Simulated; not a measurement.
# Molecular dynamics of AlH₂ClO (part 1 of 4)

AlH₂ClO, computed with RKS LDA/def2-mTZVP.

It belongs to a series of runs on one base structure; here: dynamics from the last frame of an earlier run. Figures and captions count atoms from 1; the log counts them from 0 in places.

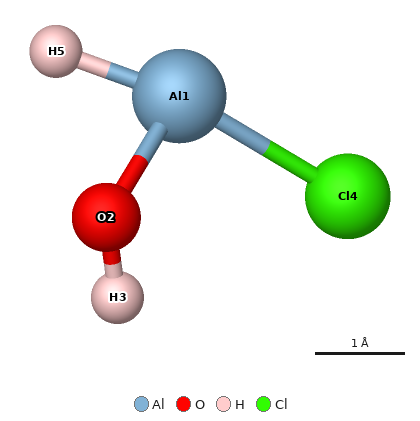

**Figure 1.** The structure as given in the input (ball-and-stick view, seen at a tilt; atoms are numbered from 1 in the order of the input). Sticks mark near contacts. Bond lengths as drawn: Al–Cl 2.33 Å, Al–H 1.49 Å, Al–O 1.97 Å and H–O 1.00 Å.

The input
```yaml
crystal:
  periodic: [false, false, false]
  atoms:
    - { symbol: Al, position_ang: [-0.252175, 0.02313, -0.17311] }
    - { symbol: O, position_ang: [0.035296, 0.035958, 1.772678] }
    - { symbol: H, position_ang: [0.802821, -0.563001, 2.013431] }
    - { symbol: Cl, position_ang: [1.955333, -0.05073, -0.919775] }
    - { symbol: H, position_ang: [-1.599531, -0.374543, 0.322702] }
basis:
  gaussian: { orbitals: def2-mTZVP }
hamiltonian:
  xc: lda
md:
  timestep: 0.25
  n_steps: 150
  ensemble: nve
  temperature: 500.0
  initial_velocities: maxwell_boltzmann
  seed: 157195
```

Run on 1 thread of Arm Neoverse V2, 24 GiB of memory available, shared host.

Command:
```bash
dft run input.yaml --threads 1 --pin off --max-ram 2048MiB --backend cpu --events-out ev --progress --plain --runs-dir out
```

Output
```
Engine: dft, aarch64-unknown-linux-gnu
Functional definition: SPW92
  exchange = slater_x
  correlation = pw_c
700 factors; their error is unknown
mean field evaluation 1: about -21107.6742 eV, gradient 7.0e1 eV
mean field evaluation 2: about -20934.2450 eV, gradient 2.0e2 eV
mean field evaluation 4: about -21115.3691 eV, gradient 2.6e1 eV
mean field evaluation 8: about -21117.0665 eV, gradient 2.1e-1 eV
mean field evaluation 16: about -21117.0441 eV, gradient 3.9e-4 eV
mean field -21117.04412359 eV, -776.0370578954 hartree, gradient 4.3e-5 eV, S^2 0.000000; 0 other end points of the search recorded, 0 dependent functions left out
the calculation of the forces begins
reference -21117.04415777 eV, -776.0370591515 hartree; 20, 20 occupied and 54, 54 virtual orbitals, 700 factors
md step     0: t =     0.00 fs  T =   500.0 K  F+E_penalty+E_count = -21117.04412359 eV  E_kin = 0.193890 eV  conserved = -21116.85023359 eV  (26 SCF iters)
these checks for a lower state are left out or cut short: starts, cluster_reference, orbital_swaps, neighbouring_geometries, increment
700 factors; their error is unknown
mean field -21117.02197470 eV, -776.0362439388 hartree, gradient 2.1e-5 eV, S^2 0.000000; 0 other end points of the search recorded, 0 dependent functions left out
the calculation of the forces begins
reference -21117.02200888 eV, -776.0362451947 hartree; 20, 20 occupied and 54, 54 virtual orbitals, 700 factors
md step     1: t =     0.25 fs  T =   443.0 K  F+E_penalty+E_count = -21117.02197470 eV  E_kin = 0.171782 eV  conserved = -21116.85019284 eV  (28 SCF iters)
[... from here on the SCF iterations and repeated set-up lines of each step are left out, up to the last step ...]
md step     2: t =     0.50 fs  T =   393.9 K  F+E_penalty+E_count = -21117.00289470 eV  E_kin = 0.152738 eV  conserved = -21116.85015678 eV  (28 SCF iters)
md step     3: t =     0.75 fs  T =   354.1 K  F+E_penalty+E_count = -21116.98745331 eV  E_kin = 0.137325 eV  conserved = -21116.85012864 eV  (28 SCF iters)
md step     4: t =     1.00 fs  T =   324.9 K  F+E_penalty+E_count = -21116.97609921 eV  E_kin = 0.125989 eV  conserved = -21116.85011049 eV  (29 SCF iters)
md step     5: t =     1.25 fs  T =   306.9 K  F+E_penalty+E_count = -21116.96912409 eV  E_kin = 0.119021 eV  conserved = -21116.85010344 eV  (29 SCF iters)
md step     6: t =     1.50 fs  T =   300.5 K  F+E_penalty+E_count = -21116.96664260 eV  E_kin = 0.116535 eV  conserved = -21116.85010778 eV  (30 SCF iters)
md step     7: t =     1.75 fs  T =   305.5 K  F+E_penalty+E_count = -21116.96858510 eV  E_kin = 0.118462 eV  conserved = -21116.85012323 eV  (29 SCF iters)
md step     8: t =     2.00 fs  T =   321.2 K  F+E_penalty+E_count = -21116.97470065 eV  E_kin = 0.124552 eV  conserved = -21116.85014909 eV  (29 SCF iters)
md step     9: t =     2.25 fs  T =   346.5 K  F+E_penalty+E_count = -21116.98456742 eV  E_kin = 0.134383 eV  conserved = -21116.85018432 eV  (30 SCF iters)
md step    10: t =     2.50 fs  T =   380.1 K  F+E_penalty+E_count = -21116.99760961 eV  E_kin = 0.147382 eV  conserved = -21116.85022756 eV  (29 SCF iters)
md step    11: t =     2.75 fs  T =   419.9 K  F+E_penalty+E_count = -21117.01312040 eV  E_kin = 0.162843 eV  conserved = -21116.85027701 eV  (30 SCF iters)
md step    12: t =     3.00 fs  T =   464.1 K  F+E_penalty+E_count = -21117.03029224 eV  E_kin = 0.179962 eV  conserved = -21116.85033046 eV  (30 SCF iters)
md step    13: t =     3.25 fs  T =   510.3 K  F+E_penalty+E_count = -21117.04825569 eV  E_kin = 0.197871 eV  conserved = -21116.85038487 eV  (30 SCF iters)
md step    14: t =     3.50 fs  T =   556.2 K  F+E_penalty+E_count = -21117.06612954 eV  E_kin = 0.215693 eV  conserved = -21116.85043654 eV  (29 SCF iters)
md step    15: t =     3.75 fs  T =   599.8 K  F+E_penalty+E_count = -21117.08308264 eV  E_kin = 0.232602 eV  conserved = -21116.85048093 eV  (28 SCF iters)
md step    16: t =     4.00 fs  T =   639.3 K  F+E_penalty+E_count = -21117.09840702 eV  E_kin = 0.247894 eV  conserved = -21116.85051284 eV  (28 SCF iters)
md step    17: t =     4.25 fs  T =   673.2 K  F+E_penalty+E_count = -21117.11159861 eV  E_kin = 0.261071 eV  conserved = -21116.85052736 eV  (28 SCF iters)
md step    18: t =     4.50 fs  T =   701.2 K  F+E_penalty+E_count = -21117.12243550 eV  E_kin = 0.271915 eV  conserved = -21116.85052023 eV  (27 SCF iters)
md step    19: t =     4.75 fs  T =   723.5 K  F+E_penalty+E_count = -21117.13104162 eV  E_kin = 0.280553 eV  conserved = -21116.85048909 eV  (28 SCF iters)
md step    20: t =     5.00 fs  T =   741.4 K  F+E_penalty+E_count = -21117.13791838 eV  E_kin = 0.287483 eV  conserved = -21116.85043494 eV  (28 SCF iters)
md step    21: t =     5.25 fs  T =   757.0 K  F+E_penalty+E_count = -21117.14392578 eV  E_kin = 0.293563 eV  conserved = -21116.85036261 eV  (28 SCF iters)
md step    22: t =     5.50 fs  T =   773.4 K  F+E_penalty+E_count = -21117.15020277 eV  E_kin = 0.299922 eV  conserved = -21116.85028124 eV  (28 SCF iters)
md step    23: t =     5.75 fs  T =   793.8 K  F+E_penalty+E_count = -21117.15802519 eV  E_kin = 0.307823 eV  conserved = -21116.85020264 eV  (28 SCF iters)
md step    24: t =     6.00 fs  T =   821.3 K  F+E_penalty+E_count = -21117.16862038 eV  E_kin = 0.318481 eV  conserved = -21116.85013964 eV  (28 SCF iters)
md step    25: t =     6.25 fs  T =   858.4 K  F+E_penalty+E_count = -21117.18297057 eV  E_kin = 0.332868 eV  conserved = -21116.85010283 eV  (29 SCF iters)
md step    26: t =     6.50 fs  T =   906.6 K  F+E_penalty+E_count = -21117.20165034 eV  E_kin = 0.351552 eV  conserved = -21116.85009816 eV  (29 SCF iters)
md step    27: t =     6.75 fs  T =   966.0 K  F+E_penalty+E_count = -21117.22473738 eV  E_kin = 0.374612 eV  conserved = -21116.85012501 eV  (28 SCF iters)
md step    28: t =     7.00 fs  T =  1035.8 K  F+E_penalty+E_count = -21117.25182093 eV  E_kin = 0.401644 eV  conserved = -21116.85017662 eV  (28 SCF iters)
md step    29: t =     7.25 fs  T =  1113.7 K  F+E_penalty+E_count = -21117.28210483 eV  E_kin = 0.431863 eV  conserved = -21116.85024199 eV  (28 SCF iters)
md step    30: t =     7.50 fs  T =  1197.2 K  F+E_penalty+E_count = -21117.31457674 eV  E_kin = 0.464268 eV  conserved = -21116.85030840 eV  (29 SCF iters)
md step    31: t =     7.75 fs  T =  1283.8 K  F+E_penalty+E_count = -21117.34820249 eV  E_kin = 0.497838 eV  conserved = -21116.85036457 eV  (28 SCF iters)
md step    32: t =     8.00 fs  T =  1371.1 K  F+E_penalty+E_count = -21117.38210121 eV  E_kin = 0.531699 eV  conserved = -21116.85040266 eV  (28 SCF iters)
md step    33: t =     8.25 fs  T =  1457.7 K  F+E_penalty+E_count = -21117.41567032 eV  E_kin = 0.565251 eV  conserved = -21116.85041905 eV  (28 SCF iters)
md step    34: t =     8.50 fs  T =  1542.7 K  F+E_penalty+E_count = -21117.44864620 eV  E_kin = 0.598232 eV  conserved = -21116.85041373 eV  (28 SCF iters)
md step    35: t =     8.75 fs  T =  1626.5 K  F+E_penalty+E_count = -21117.48110488 eV  E_kin = 0.630715 eV  conserved = -21116.85039019 eV  (28 SCF iters)
md step    36: t =     9.00 fs  T =  1709.9 K  F+E_penalty+E_count = -21117.51341360 eV  E_kin = 0.663060 eV  conserved = -21116.85035341 eV  (28 SCF iters)
md step    37: t =     9.25 fs  T =  1794.4 K  F+E_penalty+E_count = -21117.54615429 eV  E_kin = 0.695845 eV  conserved = -21116.85030911 eV  (28 SCF iters)
md step    38: t =     9.50 fs  T =  1881.9 K  F+E_penalty+E_count = -21117.58003465 eV  E_kin = 0.729772 eV  conserved = -21116.85026280 eV  (27 SCF iters)
md step    39: t =     9.75 fs  T =  1974.3 K  F+E_penalty+E_count = -21117.61580071 eV  E_kin = 0.765581 eV  conserved = -21116.85021930 eV  (28 SCF iters)
md step    40: t =    10.00 fs  T =  2073.3 K  F+E_penalty+E_count = -21117.65415927 eV  E_kin = 0.803977 eV  conserved = -21116.85018252 eV  (28 SCF iters)
md step    41: t =    10.25 fs  T =  2180.5 K  F+E_penalty+E_count = -21117.69571398 eV  E_kin = 0.845559 eV  conserved = -21116.85015533 eV  (28 SCF iters)
md step    42: t =    10.50 fs  T =  2297.1 K  F+E_penalty+E_count = -21117.74091651 eV  E_kin = 0.890777 eV  conserved = -21116.85013984 eV  (28 SCF iters)
md step    43: t =    10.75 fs  T =  2423.8 K  F+E_penalty+E_count = -21117.79003143 eV  E_kin = 0.939894 eV  conserved = -21116.85013732 eV  (28 SCF iters)
md step    44: t =    11.00 fs  T =  2560.6 K  F+E_penalty+E_count = -21117.84311373 eV  E_kin = 0.992965 eV  conserved = -21116.85014850 eV  (27 SCF iters)
md step    45: t =    11.25 fs  T =  2707.3 K  F+E_penalty+E_count = -21117.89999738 eV  E_kin = 1.049824 eV  conserved = -21116.85017358 eV  (27 SCF iters)
md step    46: t =    11.50 fs  T =  2862.7 K  F+E_penalty+E_count = -21117.96029395 eV  E_kin = 1.110082 eV  conserved = -21116.85021173 eV  (27 SCF iters)
md step    47: t =    11.75 fs  T =  3025.3 K  F+E_penalty+E_count = -21118.02340352 eV  E_kin = 1.173142 eV  conserved = -21116.85026178 eV  (27 SCF iters)
md step    48: t =    12.00 fs  T =  3193.1 K  F+E_penalty+E_count = -21118.08853655 eV  E_kin = 1.238215 eV  conserved = -21116.85032154 eV  (25 SCF iters)
md step    49: t =    12.25 fs  T =  3363.7 K  F+E_penalty+E_count = -21118.15475094 eV  E_kin = 1.304363 eV  conserved = -21116.85038787 eV  (25 SCF iters)
md step    50: t =    12.50 fs  T =  3534.3 K  F+E_penalty+E_count = -21118.22100506 eV  E_kin = 1.370549 eV  conserved = -21116.85045626 eV  (25 SCF iters)
md step    51: t =    12.75 fs  T =  3702.4 K  F+E_penalty+E_count = -21118.28622909 eV  E_kin = 1.435708 eV  conserved = -21116.85052135 eV  (25 SCF iters)
md step    52: t =    13.00 fs  T =  3865.2 K  F+E_penalty+E_count = -21118.34941207 eV  E_kin = 1.498835 eV  conserved = -21116.85057692 eV  (25 SCF iters)
md step    53: t =    13.25 fs  T =  4020.5 K  F+E_penalty+E_count = -21118.40970055 eV  E_kin = 1.559084 eV  conserved = -21116.85061651 eV  (25 SCF iters)
md step    54: t =    13.50 fs  T =  4167.0 K  F+E_penalty+E_count = -21118.46649788 eV  E_kin = 1.615863 eV  conserved = -21116.85063456 eV  (25 SCF iters)
md step    55: t =    13.75 fs  T =  4303.8 K  F+E_penalty+E_count = -21118.51954781 eV  E_kin = 1.668920 eV  conserved = -21116.85062781 eV  (25 SCF iters)
md step    56: t =    14.00 fs  T =  4431.3 K  F+E_penalty+E_count = -21118.56898081 eV  E_kin = 1.718384 eV  conserved = -21116.85059666 eV  (25 SCF iters)
md step    57: t =    14.25 fs  T =  4550.9 K  F+E_penalty+E_count = -21118.61530273 eV  E_kin = 1.764756 eV  conserved = -21116.85054638 eV  (25 SCF iters)
md step    58: t =    14.50 fs  T =  4664.6 K  F+E_penalty+E_count = -21118.65931021 eV  E_kin = 1.808823 eV  conserved = -21116.85048698 eV  (25 SCF iters)
md step    59: t =    14.75 fs  T =  4774.6 K  F+E_penalty+E_count = -21118.70193433 eV  E_kin = 1.851502 eV  conserved = -21116.85043195 eV  (27 SCF iters)
md step    60: t =    15.00 fs  T =  4883.3 K  F+E_penalty+E_count = -21118.74403336 eV  E_kin = 1.893638 eV  conserved = -21116.85039530 eV  (26 SCF iters)
md step    61: t =    15.25 fs  T =  4992.0 K  F+E_penalty+E_count = -21118.78617753 eV  E_kin = 1.935789 eV  conserved = -21116.85038858 eV  (25 SCF iters)
md step    62: t =    15.50 fs  T =  5101.0 K  F+E_penalty+E_count = -21118.82847667 eV  E_kin = 1.978060 eV  conserved = -21116.85041716 eV  (25 SCF iters)
md step    63: t =    15.75 fs  T =  5209.2 K  F+E_penalty+E_count = -21118.87049953 eV  E_kin = 2.020021 eV  conserved = -21116.85047898 eV  (25 SCF iters)
md step    64: t =    16.00 fs  T =  5314.2 K  F+E_penalty+E_count = -21118.91130733 eV  E_kin = 2.060743 eV  conserved = -21116.85056473 eV  (24 SCF iters)
md step    65: t =    16.25 fs  T =  5412.7 K  F+E_penalty+E_count = -21118.94959460 eV  E_kin = 2.098934 eV  conserved = -21116.85066081 eV  (24 SCF iters)
md step    66: t =    16.50 fs  T =  5500.9 K  F+E_penalty+E_count = -21118.98389856 eV  E_kin = 2.133146 eV  conserved = -21116.85075253 eV  (25 SCF iters)
md step    67: t =    16.75 fs  T =  5575.3 K  F+E_penalty+E_count = -21119.01282548 eV  E_kin = 2.161998 eV  conserved = -21116.85082744 eV  (25 SCF iters)
md step    68: t =    17.00 fs  T =  5633.0 K  F+E_penalty+E_count = -21119.03524390 eV  E_kin = 2.184366 eV  conserved = -21116.85087749 eV  (25 SCF iters)
md step    69: t =    17.25 fs  T =  5672.1 K  F+E_penalty+E_count = -21119.05041226 eV  E_kin = 2.199512 eV  conserved = -21116.85089977 eV  (24 SCF iters)
md step    70: t =    17.50 fs  T =  5691.7 K  F+E_penalty+E_count = -21119.05802951 eV  E_kin = 2.207134 eV  conserved = -21116.85089540 eV  (25 SCF iters)
md step    71: t =    17.75 fs  T =  5692.3 K  F+E_penalty+E_count = -21119.05821864 eV  E_kin = 2.207350 eV  conserved = -21116.85086890 eV  (25 SCF iters)
md step    72: t =    18.00 fs  T =  5675.0 K  F+E_penalty+E_count = -21119.05146002 eV  E_kin = 2.200634 eV  conserved = -21116.85082648 eV  (25 SCF iters)
md step    73: t =    18.25 fs  T =  5641.7 K  F+E_penalty+E_count = -21119.03849712 eV  E_kin = 2.187723 eV  conserved = -21116.85077428 eV  (25 SCF iters)
md step    74: t =    18.50 fs  T =  5594.7 K  F+E_penalty+E_count = -21119.02023556 eV  E_kin = 2.169517 eV  conserved = -21116.85071835 eV  (24 SCF iters)
md step    75: t =    18.75 fs  T =  5536.6 K  F+E_penalty+E_count = -21118.99764690 eV  E_kin = 2.146983 eV  conserved = -21116.85066368 eV  (24 SCF iters)
md step    76: t =    19.00 fs  T =  5469.8 K  F+E_penalty+E_count = -21118.97168721 eV  E_kin = 2.121073 eV  conserved = -21116.85061405 eV  (25 SCF iters)
md step    77: t =    19.25 fs  T =  5396.5 K  F+E_penalty+E_count = -21118.94323261 eV  E_kin = 2.092660 eV  conserved = -21116.85057227 eV  (25 SCF iters)
md step    78: t =    19.50 fs  T =  5318.7 K  F+E_penalty+E_count = -21118.91303142 eV  E_kin = 2.062491 eV  conserved = -21116.85054017 eV  (25 SCF iters)
md step    79: t =    19.75 fs  T =  5237.9 K  F+E_penalty+E_count = -21118.88167138 eV  E_kin = 2.031153 eV  conserved = -21116.85051887 eV  (25 SCF iters)
md step    80: t =    20.00 fs  T =  5155.1 K  F+E_penalty+E_count = -21118.84956001 eV  E_kin = 1.999051 eV  conserved = -21116.85050884 eV  (25 SCF iters)
md step    81: t =    20.25 fs  T =  5070.9 K  F+E_penalty+E_count = -21118.81691661 eV  E_kin = 1.966407 eV  conserved = -21116.85050959 eV  (26 SCF iters)
md step    82: t =    20.50 fs  T =  4985.4 K  F+E_penalty+E_count = -21118.78377755 eV  E_kin = 1.933257 eV  conserved = -21116.85052027 eV  (26 SCF iters)
md step    83: t =    20.75 fs  T =  4898.3 K  F+E_penalty+E_count = -21118.75001334 eV  E_kin = 1.899475 eV  conserved = -21116.85053869 eV  (25 SCF iters)
md step    84: t =    21.00 fs  T =  4808.9 K  F+E_penalty+E_count = -21118.71536309 eV  E_kin = 1.864801 eV  conserved = -21116.85056197 eV  (26 SCF iters)
md step    85: t =    21.25 fs  T =  4716.3 K  F+E_penalty+E_count = -21118.67948576 eV  E_kin = 1.828900 eV  conserved = -21116.85058555 eV  (26 SCF iters)
md step    86: t =    21.50 fs  T =  4619.7 K  F+E_penalty+E_count = -21118.64203281 eV  E_kin = 1.791429 eV  conserved = -21116.85060381 eV  (26 SCF iters)
md step    87: t =    21.75 fs  T =  4518.4 K  F+E_penalty+E_count = -21118.60273883 eV  E_kin = 1.752129 eV  conserved = -21116.85061019 eV  (25 SCF iters)
md step    88: t =    22.00 fs  T =  4412.1 K  F+E_penalty+E_count = -21118.56152517 eV  E_kin = 1.710927 eV  conserved = -21116.85059800 eV  (25 SCF iters)
md step    89: t =    22.25 fs  T =  4301.5 K  F+E_penalty+E_count = -21118.51860341 eV  E_kin = 1.668042 eV  conserved = -21116.85056176 eV  (25 SCF iters)
md step    90: t =    22.50 fs  T =  4188.1 K  F+E_penalty+E_count = -21118.47455868 eV  E_kin = 1.624060 eV  conserved = -21116.85049884 eV  (25 SCF iters)
md step    91: t =    22.75 fs  T =  4074.4 K  F+E_penalty+E_count = -21118.43038729 eV  E_kin = 1.579976 eV  conserved = -21116.85041114 eV  (25 SCF iters)
md step    92: t =    23.00 fs  T =  3964.0 K  F+E_penalty+E_count = -21118.38746379 eV  E_kin = 1.537158 eV  conserved = -21116.85030617 eV  (25 SCF iters)
md step    93: t =    23.25 fs  T =  3861.0 K  F+E_penalty+E_count = -21118.34742202 eV  E_kin = 1.497225 eV  conserved = -21116.85019704 eV  (25 SCF iters)
md step    94: t =    23.50 fs  T =  3769.8 K  F+E_penalty+E_count = -21118.31195350 eV  E_kin = 1.461853 eV  conserved = -21116.85010032 eV  (25 SCF iters)
md step    95: t =    23.75 fs  T =  3694.2 K  F+E_penalty+E_count = -21118.28255385 eV  E_kin = 1.432521 eV  conserved = -21116.85003263 eV  (24 SCF iters)
md step    96: t =    24.00 fs  T =  3636.8 K  F+E_penalty+E_count = -21118.26027029 eV  E_kin = 1.410264 eV  conserved = -21116.85000639 eV  (24 SCF iters)
```

Time and hardware: the LDA/def2-mTZVP dynamics run behind this (5 atoms in its input) took 2 min of wall time on one thread of Arm Neoverse V2. The machine was shared with other jobs. The program was a development build.
